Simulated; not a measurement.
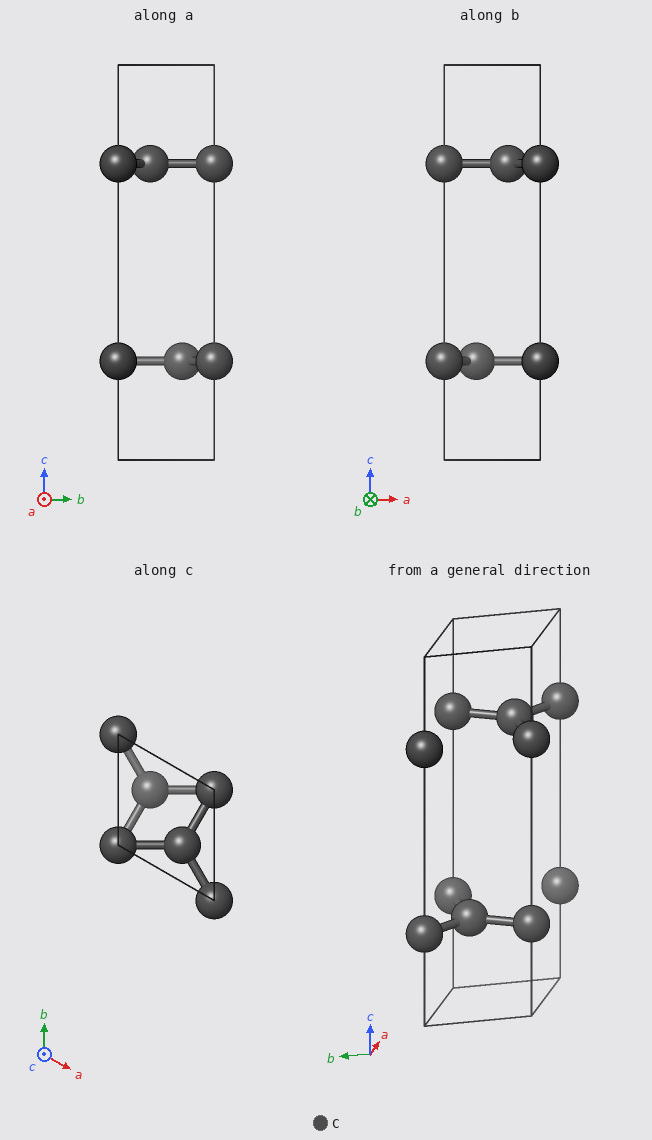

Ball-and-stick drawing of the structure, looking along the a axis, along the b axis, along the c axis and from a general direction. Thin lines show the conventional unit cell, with boundary atoms drawn in all their periodic places.

Bonds shown: C–C up to 1.76 Å (cut-off distances).

> How many atoms are there in one cell?

4 (carbon), counting shared atoms by their share.

> Give the space group.

P6_3/mmc (No. 194), with C on 2b and C on 2c.

> Which textbook structure type do you recognise?

Graphite type.

> How many neighbours does C have, and of what kind?

Each C has three C in a trigonal planar arrangement.

> What extended units do the bonds make?

The bonds build C layers parallel to (001).

It goes back to a structure type known for this element. Atoms and cell were optimised with the program, DFT PBE, scalar-relativistic, plane waves, PAW.

Time and hardware: a run of the PBE cell relaxation behind this (4 atoms in its input) took 17 s (wall time) on 2 threads (processor not recorded). The program was a development build.
